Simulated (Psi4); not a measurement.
**Single-point calculation, with input and output: SrO**

SrO, multiplicity 3, SMILES [O][Sr], set up with MN12-SX/3-21G, UKS, dispersion D4 (Psi4 1.11).

The geometry is that of the parent species in another charge or spin state. The geometry comes from this level: GFN2-xTB.

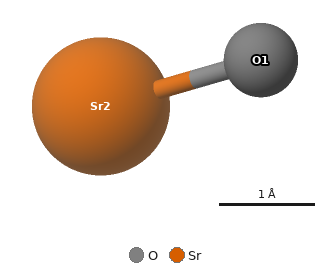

Figure 1. The structure (ball-and-stick view, seen at a tilt; atoms are numbered from 1 in the order of the input). Sticks mark near contacts. Bond lengths as drawn: O–Sr 2.00 Å.

**Input (run.py)**
```python
import psi4

psi4.set_memory(1600000000)
psi4.set_num_threads(1)
psi4.core.set_output_file('osr.out', False)

with open('osr.xyz') as f:
    atoms = ''.join(f.readlines()[2:])
molecule = psi4.geometry('0 3\n' + atoms + '')

psi4.set_options({
    'basis': '3-21G',
    'reference': 'uks',
    'scf_type': 'pk',
})

e_tot = psi4.energy('mn12-sx-d4', molecule=molecule)
print('E =', round(e_tot, 9))
```

**File osr.xyz**
```
2
OSr
O      0.000000     0.000000     0.000000
Sr     0.000000     0.000000     2.003170
```

Run as:
```bash
python run.py
```

**Log**
```
=> Loading Basis Set <=

    Name: 3-21G
    Role: ORBITAL
    Keyword: BASIS
```

**What the run reported**

```json
{"quantity": "outcome", "value": "refused by the program"}
{"quantity": "hardware", "value": "1 thread of AMD EPYC (Zen 5), 64 GiB of memory available, shared host"}
```

The program refused the input: “qcengine.exceptions.InputError: Can't guess -D correction level from (mn12-sx-d4bjeeqatm)”

The Psi4 run behind this (2 atoms in its input) lasted 0.93 s of wall time on one thread of AMD EPYC 9R45 (Zen 5). The machine was shared, so the time is rough.
